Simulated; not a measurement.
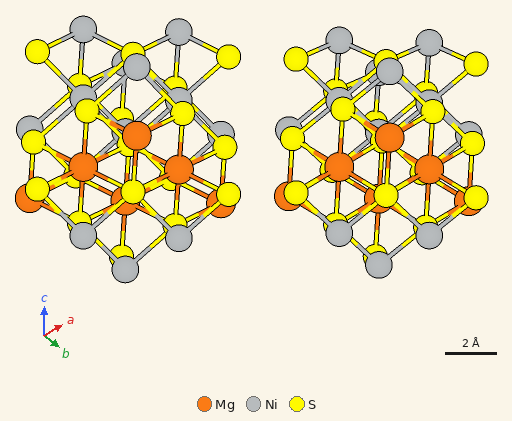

Two geometries of a crystal of MgNi₂S₃ (a generated structure, set up in P6_3/mmc) (coarse preliminary run), drawn at one scale. One is the start of a relaxation, the other its converged end. The picture is a ball-and-stick view of the atoms within 5.8 Å of the atom that moves most (axes of the cell of the calculation), seen from a free direction.

Level of theory: DFT PBE, scalar-relativistic, plane waves, PAW. Settings: plane-wave cutoff 420 eV; k-point mesh 6 × 6 × 1; occupations gaussian; smearing width 0.1 eV; collinear spin; cell and atoms relaxed; force threshold 0.04 eV/Å; at most 70 steps.

### Which of the two is the end point?

The right one is the relaxed one. The largest moves relative to the cell, 0.22 Å, are those of S atoms. Largest moves by element: S 0.22 Å, Ni 0.08 Å. Mg stays in place. The volume changes by −17.3 %, with a = b 3.763 → 3.541 Å (−5.9 %), c 17.601 → 16.448 Å (−6.5 %). Some distances before and after: Ni–S 2.621 → 2.385 Å, Ni–S 2.621 → 2.416 Å, Mg–S 2.621 → 2.593 Å. Bond angles that change, for instance: Mg–S–Mg 91.7° → 86.1°, S–Mg–S 91.7° → 86.1°, S–Mg–S 88.3° → 93.9°. The space group stays P6_3/mmc (No. 194). After 5 accepted moves (6 points after the start) the energy has fallen by 185 meV per atom. Largest force component: 1.1 eV/Å at the start, 0.0022 eV/Å at the end. The pressure goes from −10.09 to 0.02 GPa. The SCF was repeated once at an unchanged geometry on a basis and grid sized afresh for the cell, which shifted the energy by 0.6 meV per atom at most. The program noted that the starting moments weren't kept. Cost: 53 s on 1 thread of AMD EPYC 9B45 (Zen 5), on a shared host, peak memory 0.71 GiB.
